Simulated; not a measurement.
## AlGaAs2 (zincblende [001] superlattice): a band-gap study from PBEsol to G0W0 at the band limit

Aim: a best estimate of the quasiparticle gap of AlGaAs2 (zincblende [001] superlattice), with each correction and its cost laid out.

Calculated with an electronic-structure code; density functionals, hybrids, G0W0, plane waves, PAW.

### 1. The starting structure

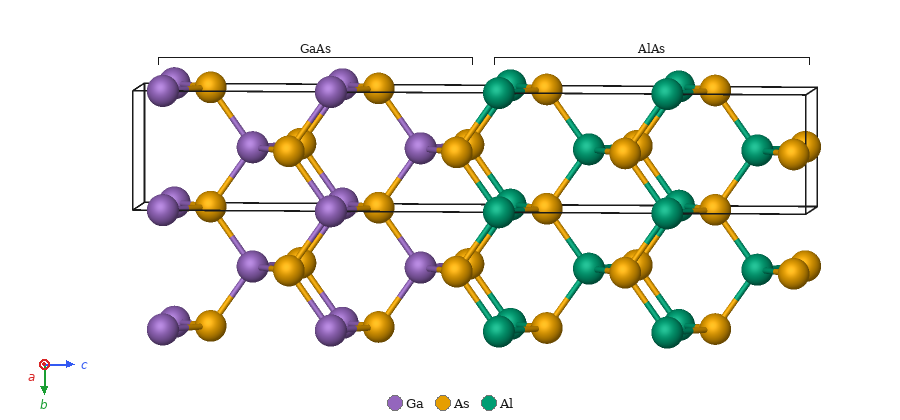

Start, viewed from the side, with the c axis across the page; gallium purple, arsenic orange, aluminium teal. 1×2×1 cells are drawn. Some periodic images of atoms are drawn too.

The cell holds 16 atoms: 4 Ga, 8 As and 4 Al. Cell: a = 4.000 Å, b = 4.000 Å, c = 22.629 Å, α = 90.0°, β = 90.0°, γ = 90.0°. It derives from GaAs. Regions: GaAs, 8 atoms (4 Ga and 4 As); AlAs, 8 atoms (4 Al and 4 As). The structure's axis is c.

The start is a generated structure, not a measured one. The default PAW set here is soft_2. Its files were made with PBE.

### 2. Relaxing the structure

Gaps follow bond lengths, so the structure is brought to rest first.

This step: DFT, PBEsol, plane waves, PAW.

The input, input.yaml:

```yaml
crystal:
  lattice:
    - [4.0002798379, 0.0, 0.0]
    - [0.0, 4.0002798379, 0.0]
    - [0.0, 0.0, 22.6290089107]
  atoms:
    - { symbol: Ga, position: [0.0, 0.0, 0.0312892196] }
    - { symbol: As, position: [0.5, 0.0, 0.0937107804] }
    - { symbol: Ga, position: [0.5, 0.5, 0.1561323413] }
    - { symbol: As, position: [0.0, 0.5, 0.2185539021] }
    - { symbol: Ga, position: [0.0, 0.0, 0.280975463] }
    - { symbol: As, position: [0.5, 0.0, 0.3433970239] }
    - { symbol: Ga, position: [0.5, 0.5, 0.4058185847] }
    - { symbol: As, position: [0.0, 0.5, 0.4682401456] }
    - { symbol: Al, position: [0.0, 0.0, 0.5306617064] }
    - { symbol: As, position: [0.5, 0.0, 0.5932401456] }
    - { symbol: Al, position: [0.5, 0.5, 0.6558185847] }
    - { symbol: As, position: [0.0, 0.5, 0.7183970239] }
    - { symbol: Al, position: [0.0, 0.0, 0.780975463] }
    - { symbol: As, position: [0.5, 0.0, 0.8435539021] }
    - { symbol: Al, position: [0.5, 0.5, 0.9061323413] }
    - { symbol: As, position: [0.0, 0.5, 0.9687107804] }
kpoints:
  mp_grid: { grid: [6, 6, 2] }
hamiltonian:
  xc: pbesol
scf:
  occupations: { method: fermi_dirac, width: 0.02 }
relax:
  f_tol: 0.015
  max_steps: 100
  cell: {}
output:
  write_density: true
  write_potential: true
  elf: true
  volumetric_format: npy
```

Launch:

```
> dft run input.yaml --threads 3 --pin off --max-ram 92160MiB --backend cuda --events-out ev --progress --plain --runs-dir out --devices 1 --max-vram 13GiB  # rebuilt from the run's record
```

Numbers of over 12 decimals in the logs are rounded to 6 here.

Output:

```text
GPUs: using 1 of 1 available (devices: 1).
Engine: dft, x86_64-unknown-linux-gnu
Pseudopotentials: kind: paw
Pseudopotential: Ga, paw, valence charge 13, recommended cutoff 420 eV (normal), Ga.paw
Pseudopotential: As, paw, valence charge 15, recommended cutoff 420 eV (normal), As.paw
Pseudopotential: Al, paw, valence charge 3, recommended cutoff 420 eV (normal), Al.paw
Functional definition: PBEsol
  exchange = pbesol_x
  correlation = pbesol_c
device memory: the entry about to start is reckoned to put 5.6 GiB on a device that reports 51.0 GiB free (of which the cap on the GPU budget leaves the run 13.0 GiB)
GPU FFT provider: cuFFT
GPU libraries: cuBLAS 13.8.2, cuFFT 12.4.0, cuSOLVER 12.3.4
Crystal: 16 atoms, lattice volume = 362.115 Å³
Basis set: ecut = 420 eV, 7091 PW (Γ), exchange–correlation on 54×54×320 points (8 copies of the dense FFT grid, shifted against one another)
Bands: 111, of which v1, the nominal top of the filled ones, is band 92 counted from 1 (91 counted from 0)
Symmetry: 4 space group operations
Space group: Pmm2 (ITA 25), of the structure as read, at distance tolerance 7.1e-5 Å
k-points: 32 of 72
Non-local potential: Ga, projectors of the file, l = 0: 2, l = 1: 2, l = 2: 3, l = 3: 1
Non-local potential: As, projectors of the file, l = 0: 2, l = 1: 2, l = 2: 3, l = 3: 1
Non-local potential: Al, projectors of the file, l = 0: 2, l = 1: 2, l = 2: 1
PAW form: soft (Blöchl's): semilocal exchange-correlation on the pseudo side does not see the compensation charge
PAW frozen core: Ga, regenerated for the run's functional, and the local potential with it (the file was generated under x = pbe(κ = 0.804, μ = 0.219515), c = pbe(β = 0.066725))
PAW frozen core: As, regenerated for the run's functional, and the local potential with it (the file was generated under x = pbe(κ = 0.804, μ = 0.219515), c = pbe(β = 0.066725))
PAW frozen core: Al, regenerated for the run's functional, and the local potential with it (the file was generated under x = pbe(κ = 0.804, μ = 0.219515), c = pbe(β = 0.066725))
PAW one-centre angular grid: Ga, 590 points (default); XC on 64 Gauss nodes
PAW one-centre angular grid: As, 590 points (default); XC on 64 Gauss nodes
PAW one-centre angular grid: Al, 110 points (default); XC on 64 Gauss nodes
Initial density: superposition of atomic densities (neutral atoms: chi_scale 0, normalization atom), corrected by the library's trained network
Initial wavefunctions: pseudopotential atomic-orbital guess
GPU buffer pool allocated for 116640 grid points (all kernels)
GPU transforms: local potential and band sums: pruned to the plane-wave sphere, on 27×27×160
Functional: x = pbesol(κ = 0.804, μ = 0.123457), c = pbesol(β = 0.046)
[...]
E_local      = -33415.502449  (includes V_loc(G=0)·N_el)
  E_nonlocal   = -3599.441150
  E_hartree    = 17027.431632
  E_xc         = -1060.468628
  E_vxc        = -982.524995  (∫ρ·V_xc dr)
  E_paw        = -23964.397173  (= ΣΔE_a)
  E_vpaw       = 183.440654  (= ΣTr[D̂ρ^β])
  E_aug_tail   = -0.000505  (compensation charges beyond the density's cutoff)
  E_ewald      = -11963.600013
  E_core_change = 11.259897  (= ΣΔE_core)
  E_smearing   = -0.000000  (= −TS)
  E_closure    = 0.000000  (closes the sum)
  Σ components = -55581.145888   (vs F -55581.145888, Δ=0.00e0)
--- Forces (eV/Å), atoms counted from 1 ---
  atom   1  Ga     0.00000000     0.00000000    -0.00119306
  atom   2  As     0.00000000     0.00000000    -0.00019164
  atom   3  Ga     0.00000000     0.00000000     0.00007024
  atom   4  As     0.00000000     0.00000000     0.00003139
  atom   5  Ga     0.00000000     0.00000000     0.00004802
  atom   6  As     0.00000000     0.00000000     0.00019166
  atom   7  Ga     0.00000000     0.00000000     0.00115754
  atom   8  As     0.00000000     0.00000000    -0.00005041
[...]
atom  13  Al     0.00000000     0.00000000    -0.00004717
  atom  14  As     0.00000000     0.00000000    -0.00030797
  atom  15  Al     0.00000000     0.00000000    -0.00031400
  atom  16  As     0.00000000     0.00000000     0.00006381
  max |Σ_I F_I| component: 1.50e-7 eV/Å
--- Stress (GPa, compression-positive) ---
        0.003192       0.000000       0.000000
        0.000000       0.001758       0.000000
        0.000000       0.000000       0.004329
  P = ⅓ Tr σ = 0.0031 GPa (0.031 kbar)
--- Band table (eV; the first three rows and the last of 32) ---
  k-point 0: bands = [... 88 lower, 6.5245, 7.1165, 7.1416, 7.1418, 8.1612, 8.3488, 8.6051, 8.7341, ... 15 higher]
  k-point 1: bands = [... 88 lower, 6.7931, 6.7932, 7.0693, 7.0694, 8.3198, 8.5641, 8.6428, 8.8770, ... 15 higher]
  k-point 2: bands = [... 88 lower, 6.5379, 6.6957, 6.7502, 7.0510, 8.7859, 9.0538, 9.1331, 9.1754, ... 15 higher]
  k-point 31: bands = [... 88 lower, 4.5394, 4.5589, 4.5639, 4.5765, 8.5525, 8.6094, 8.8835, 8.9131, ... 15 higher]
--- Relaxed structure (3 steps of the walk, 3 accepted, 1 SCFs on fresh bases) ---
  F+E_penalty+E_count = -55581.14588759 eV   max|allowed force component| = 1.193e-3 eV/Å   (the final SCF, on the basis selected at the relaxed cell)
  cell:  # Å, volume = 364.0222 Å³
    - [4.011879, 0.0, 0.0]
    - [0.0, 4.011935, 0.0]
    - [0.0, 0.0, 22.616544]
  atoms:
    - { symbol: Ga, position: [0.0, 0.0, 0.031555] }
    - { symbol: As, position: [0.5, 0.0, 0.093872] }
    - { symbol: Ga, position: [0.5, 0.5, 0.156160] }
    - { symbol: As, position: [0.0, 0.5, 0.218474] }
    - { symbol: Ga, position: [0.0, 0.0, 0.280788] }
    - { symbol: As, position: [0.5, 0.0, 0.343078] }
    - { symbol: Ga, position: [0.5, 0.5, 0.405395] }
    - { symbol: As, position: [0.0, 0.5, 0.467935] }
    - { symbol: Al, position: [0.0, 0.0, 0.530417] }
    - { symbol: As, position: [0.5, 0.0, 0.593092] }
    - { symbol: Al, position: [0.5, 0.5, 0.655783] }
    - { symbol: As, position: [0.0, 0.5, 0.718477] }
    - { symbol: Al, position: [0.0, 0.0, 0.781169] }
    - { symbol: As, position: [0.5, 0.0, 0.843861] }
    - { symbol: Al, position: [0.5, 0.5, 0.906534] }
    - { symbol: As, position: [0.0, 0.5, 0.969017] }
[key lines of the parts left out:]
SCF converged after 5 iterations
Free energy (F): -55581.145888 eV
Fermi energy:    7.660119 eV
```

Elapsed: 24 s, on 1 × NVIDIA H100 80GB HBM3 (shared by 6 runs) with 3 threads of AMD EPYC 7R13 (Zen 3), shared host; peak memory 1.1 GiB.

Step by step:

| step | energy less that of the first step (eV) | largest force component (eV/Å) | pressure (GPa) | volume (Å³) |
| --- | --- | --- | --- | --- |
| 1 | 0.0000 | 0.0326 | 0.38 | 362.11 |
| 2 | -0.0027 | 0.0058 | 0.02 | 363.91 |
| 3 | -0.0028 | 0.0012 | 0.00 | 364.02 |
| 4* | -0.0031 | 0.0012 | 0.00 | 364.02 |

Relaxation steps marked * repeat the geometry before them on a plane-wave basis chosen anew for their cell, so energy and pressure can jump there.

The run keeps the 4 symmetry operations that it works with, so distortions that break them were not tested.

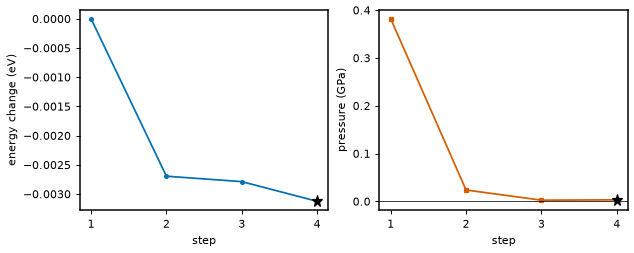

Energy and pressure along the relaxation. Stars mark steps on a basis chosen anew.

| cell as run | before | after | change |
| --- | --- | --- | --- |
| a (Å) | 4.000 | 4.012 | +0.3 % |
| b (Å) | 4.000 | 4.012 | +0.3 % |
| c (Å) | 22.629 | 22.617 | -0.1 % |
| volume (Å³/atom) | 22.63 | 22.75 | +0.5 % |

The relaxed structure:

```cif
data_structure
_symmetry_space_group_name_H-M 'P 1'
_symmetry_Int_Tables_number 1
_cell_length_a 4.0119
_cell_length_b 4.0119
_cell_length_c 22.6165
_cell_angle_alpha 90.000
_cell_angle_beta 90.000
_cell_angle_gamma 90.000
_cell_volume 364.02
loop_
_atom_site_label
_atom_site_type_symbol
_atom_site_fract_x
_atom_site_fract_y
_atom_site_fract_z
_atom_site_occupancy
Ga1 Ga 0.00000 0.00000 0.03155 1
As2 As 0.50000 0.00000 0.09387 1
Ga3 Ga 0.50000 0.50000 0.15616 1
As4 As 0.00000 0.50000 0.21847 1
Ga5 Ga 0.00000 0.00000 0.28079 1
As6 As 0.50000 0.00000 0.34308 1
Ga7 Ga 0.50000 0.50000 0.40540 1
As8 As 0.00000 0.50000 0.46793 1
Al9 Al 0.00000 0.00000 0.53042 1
As10 As 0.50000 0.00000 0.59309 1
Al11 Al 0.50000 0.50000 0.65578 1
As12 As 0.00000 0.50000 0.71848 1
Al13 Al 0.00000 0.00000 0.78117 1
As14 As 0.50000 0.00000 0.84386 1
Al15 Al 0.50000 0.50000 0.90653 1
As16 As 0.00000 0.50000 0.96902 1
```

### 3. PBEsol bands

Levels along a band path, at the cheap level, show where the edges lie and whether the meshes to come will hold them.

The input, input.yaml:

```yaml
crystal:
  lattice:
    - [4.0118785225, 0.0, 0.0]
    - [0.0, 4.0119350278, 0.0]
    - [0.0, 0.0, 22.6165437111]
  atoms:
    - { symbol: Ga, position: [0.0, 0.0, 0.0315546965] }
    - { symbol: As, position: [0.5, 0.0, 0.0938715854] }
    - { symbol: Ga, position: [0.5, 0.5, 0.1561601934] }
    - { symbol: As, position: [0.0, 0.5, 0.2184744516] }
    - { symbol: Ga, position: [0.0, 0.0, 0.2807878426] }
    - { symbol: As, position: [0.5, 0.0, 0.3430783812] }
    - { symbol: Ga, position: [0.5, 0.5, 0.4053951285] }
    - { symbol: As, position: [0.0, 0.5, 0.4679348848] }
    - { symbol: Al, position: [0.0, 0.0, 0.5304173579] }
    - { symbol: As, position: [0.5, 0.0, 0.5930920996] }
    - { symbol: Al, position: [0.5, 0.5, 0.6557829735] }
    - { symbol: As, position: [0.0, 0.5, 0.7184768723] }
    - { symbol: Al, position: [0.0, 0.0, 0.7811693708] }
    - { symbol: As, position: [0.5, 0.0, 0.8438610855] }
    - { symbol: Al, position: [0.5, 0.5, 0.9065338597] }
    - { symbol: As, position: [0.0, 0.5, 0.9690166248] }
kpoints:
  mp_grid: { grid: [6, 6, 2] }
  band_path:
    path:
      - [[0.0, 0.0, 0.0], [0.5, 0.0, 0.0], [0.5, 0.5, 0.0], [0.0, 0.5, 0.0], [0.0, 0.0, 0.0], [0.0, 0.0, 0.5], [0.5, 0.0, 0.5], [0.5, 0.5, 0.5], [0.0, 0.5, 0.5], [0.0, 0.0, 0.5]]
      - [[0.5, 0.0, 0.0], [0.5, 0.0, 0.5]]
      - [[0.0, 0.5, 0.0], [0.0, 0.5, 0.5]]
      - [[0.5, 0.5, 0.0], [0.5, 0.5, 0.5]]
    npoints: 10
hamiltonian:
  xc: pbesol
scf:
  occupations: { method: fermi_dirac, width: 0.02 }
  n_extra_bands: 9
output:
  eigenvalues: true
  forces: true
  stress: true
  write_density: true
  write_potential: true
  elf: true
  volumetric_format: npy
```

Output:

```text
Warning: 4 symmetry operations that the atoms keep within the bar at which the run's group was sought (crystal.symmetry.tolerance 1.0e-5, or twice it) were not taken beside the 4 unitary ones that the detection took (of a slab, those that keep its plane). If the more symmetric cell is meant, write the vectors of crystal.lattice to more decimals, or, with the positions in fractional coordinates, give it by lengths and [...]
[...]
GPUs: using 1 of 1 available (devices: 1).
[...]
GPU FFT provider: cuFFT
GPU libraries: cuBLAS 13.8.2, cuFFT 12.4.0, cuSOLVER 12.3.4
Crystal: 16 atoms, lattice volume = 364.022 Å³
Basis set: ecut = 420 eV, 7107 PW (Γ), exchange–correlation on 54×54×320 points (8 copies of the dense FFT grid, shifted against one another)
Bands: 101, of which v1, the nominal top of the filled ones, is band 92 counted from 1 (91 counted from 0)
Symmetry: 4 space group operations
k-points: 32 of 72
[...]
GPU buffer pool allocated for 116640 grid points (all kernels)
[...]
SCF iter   1: F=—  HF=-55581.166703 eV  |F-HF|=—  |Δ(HF+E_count)|=         —  Δρ=2.94e-3  dr2=5.69e-2  ethr=1.77e-3  ⟨swp⟩=6.4  Hψ=12341  notcnv=0
[...]
SCF iter   8: F=-55581.145888 eV  HF=-55581.145888 eV  |F-HF|=1.30e-8  |Δ(HF+E_count)|=   3.33e-8  Δρ=3.02e-6  dr2=2.48e-8  ethr=5.43e-11  ⟨swp⟩=12.8  Hψ=26761  notcnv=0
SCF 1 converged in 8 iterations: F = -55581.145888 eV  dr2 = 2.48e-8
[...]
NSCF: frozen V_eff on 124 k-points
SCF converged after 8 iterations
Free energy (F): -55581.145888 eV
[...]
Internal energy: -55581.145888 eV  (E = F + TS)
E sigma→0 (E₀):  -55581.145888 eV
Fermi energy:    7.660114 eV
[...]
--- Forces (eV/Å), atoms counted from 1 ---
  atom   1  Ga     0.00000000    -0.00000000    -0.00119559
  atom   2  As     0.00000000    -0.00000000    -0.00019315
  atom   3  Ga     0.00000000    -0.00000000     0.00006759
  atom   4  As    -0.00000000     0.00000000     0.00003152
  atom   5  Ga    -0.00000000     0.00000000     0.00005138
  atom   6  As    -0.00000000     0.00000000     0.00019288
  atom   7  Ga     0.00000000     0.00000000     0.00115987
  atom   8  As     0.00000000    -0.00000000    -0.00005811
  atom   9  Al     0.00000000    -0.00000000     0.00032303
  atom  10  As     0.00000000    -0.00000000     0.00022343
  atom  11  Al    -0.00000000     0.00000000     0.00003843
  atom  12  As     0.00000000     0.00000000    -0.00004382
  atom  13  Al    -0.00000000     0.00000000    -0.00004674
  atom  14  As    -0.00000000     0.00000000    -0.00030959
  atom  15  Al     0.00000000    -0.00000000    -0.00031167
  atom  16  As    -0.00000000    -0.00000000     0.00007017
  max |Σ_I F_I| component: 3.74e-7 eV/Å
--- Stress (GPa, compression-positive) ---
        0.003093       0.000000      -0.000000
        0.000000       0.001658       0.000000
       -0.000000       0.000000       0.004237
  P = ⅓ Tr σ = 0.0030 GPa (0.030 kbar)
--- Band table (eV; the first three rows and the last of 32) ---
  k-point 0: bands = [... 88 lower, 6.5244, 7.1164, 7.1416, 7.1417, 8.1612, 8.3489, 8.6051, 8.7342, ... 5 higher]
  k-point 1: bands = [... 88 lower, 6.7931, 6.7932, 7.0692, 7.0694, 8.3198, 8.5641, 8.6428, 8.8770, ... 5 higher]
  k-point 2: bands = [... 88 lower, 6.5379, 6.6957, 6.7502, 7.0510, 8.7859, 9.0538, 9.1331, 9.1754, ... 5 higher]
  k-point 31: bands = [... 88 lower, 4.5394, 4.5589, 4.5640, 4.5765, 8.5526, 8.6094, 8.8836, 8.9131, ... 5 higher]
```

It took 17 s on 1 × NVIDIA H100 80GB HBM3 (shared by 6 runs) with 3 threads; peak memory 1.5 GiB; 29 s of CPU time.

The column dr2 measures how far the density is from self-consistency, as an energy; F and HF (Harris–Foulkes) agree once it is small.

Numbers from this step:

* pressure: 0.002996 GPa
* filled bands: 92
* gap: 1.019 eV
* valence top at: Γ
* conduction bottom at: Γ
* least direct gap: 1.019 eV

The gap is direct, at Γ.

The electronic bands at the labelled points (eV, zero at the top of the highest nominally filled band):

| point | band 89 | band 90 | band 91 | band 92 | band 93 | band 94 | band 95 | band 96 |
| --- | --- | --- | --- | --- | --- | --- | --- | --- |
| Γ | -0.62 | -0.03 | 0.00 | 0.00 | 1.02 | 1.21 | 1.46 | 1.59 |
| X | -1.01 | -1.00 | -1.00 | -0.99 | 1.35 | 1.37 | 2.36 | 2.37 |
| S | -2.46 | -2.46 | -2.46 | -2.46 | 1.25 | 1.28 | 1.84 | 1.84 |
| Y | -1.01 | -1.00 | -1.00 | -0.99 | 1.35 | 1.37 | 2.36 | 2.37 |
| Γ | -0.62 | -0.03 | 0.00 | 0.00 | 1.02 | 1.21 | 1.46 | 1.59 |
| Z | -0.35 | -0.35 | -0.07 | -0.07 | 1.18 | 1.42 | 1.50 | 1.74 |
| U | -1.05 | -1.03 | -1.00 | -0.99 | 1.53 | 1.57 | 1.98 | 1.99 |
| R | -2.60 | -2.58 | -2.58 | -2.57 | 1.41 | 1.47 | 1.74 | 1.77 |
| T | -1.04 | -1.03 | -1.00 | -0.99 | 1.53 | 1.57 | 1.98 | 1.99 |
| Z | -0.35 | -0.35 | -0.07 | -0.07 | 1.18 | 1.42 | 1.50 | 1.74 |
| jump to X | -1.01 | -1.00 | -1.00 | -0.99 | 1.35 | 1.37 | 2.36 | 2.37 |
| U | -1.05 | -1.03 | -1.00 | -0.99 | 1.53 | 1.57 | 1.98 | 1.99 |
| jump to Y | -1.01 | -1.00 | -1.00 | -0.99 | 1.35 | 1.37 | 2.36 | 2.37 |
| T | -1.04 | -1.03 | -1.00 | -0.99 | 1.53 | 1.57 | 1.98 | 1.99 |
| jump to S | -2.46 | -2.46 | -2.46 | -2.46 | 1.25 | 1.28 | 1.84 | 1.84 |
| R | -2.60 | -2.58 | -2.58 | -2.57 | 1.41 | 1.47 | 1.74 | 1.77 |

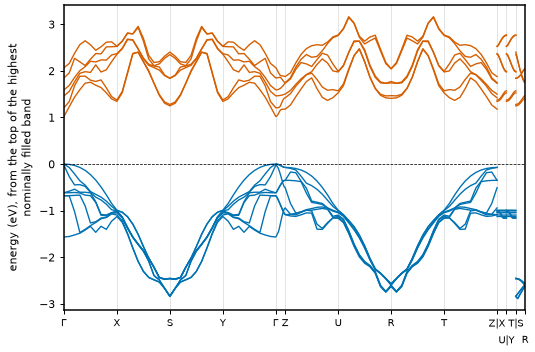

Electronic bands along the path; lines of filled and empty bands in two colours.

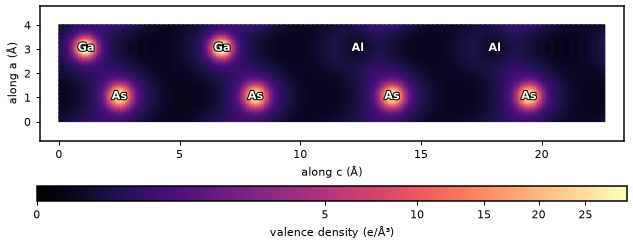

Valence density in the ca plane at fractional y = 0.000, with atoms of Ga and As and Al within 0.2 Å of it. It is the smooth field of the valence electrons, not physical close to the nuclei. The map starts off the cell's origin, so that atoms lie inside it. The colour scale is stretched toward low values.

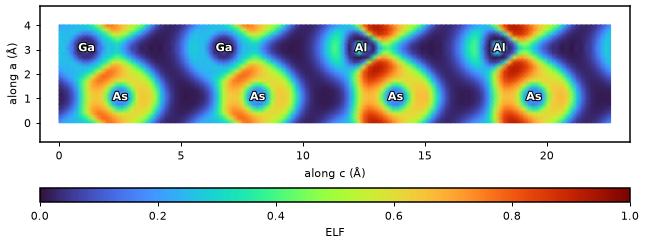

ELF in the ca plane at fractional y = 0.000, with atoms of Ga and As and Al within 0.2 Å of it. It is the smooth field of the valence electrons, not physical close to the nuclei. The map starts off the cell's origin, so that atoms lie inside it.

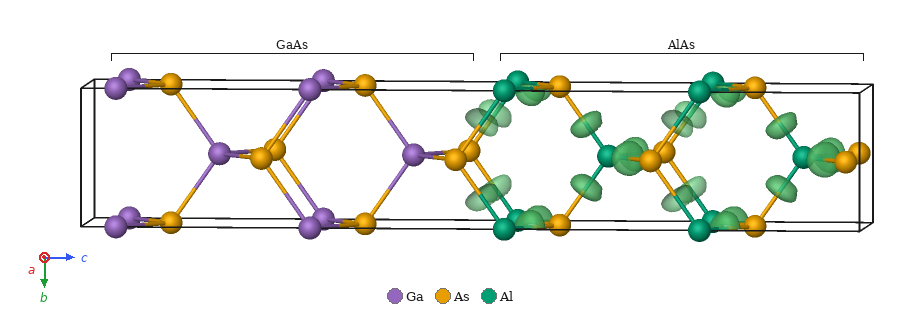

Surface of ELF = 0.84.

[end of part 1 of 2]

[Paths, hosts, dates, memory and timing lines, banners, echoed tables and standing remarks are left out of the program output.]

[Logs are printed without paths, hosts, clocks, repeated set-up lines and the standing remarks that a program may print on its own settings, such as how far it seeks lower states.]

[Runs of the session that timed out or met a known fault of the program may be left out.]

[Cells called generated may have been cut or substituted from an entry of the Crystallography Open Database or the Materials Project.]

[Hosts, paths, dates, database ids (printed as entryN), source tags and the programs' standing remarks are cut or masked in the printed files.]
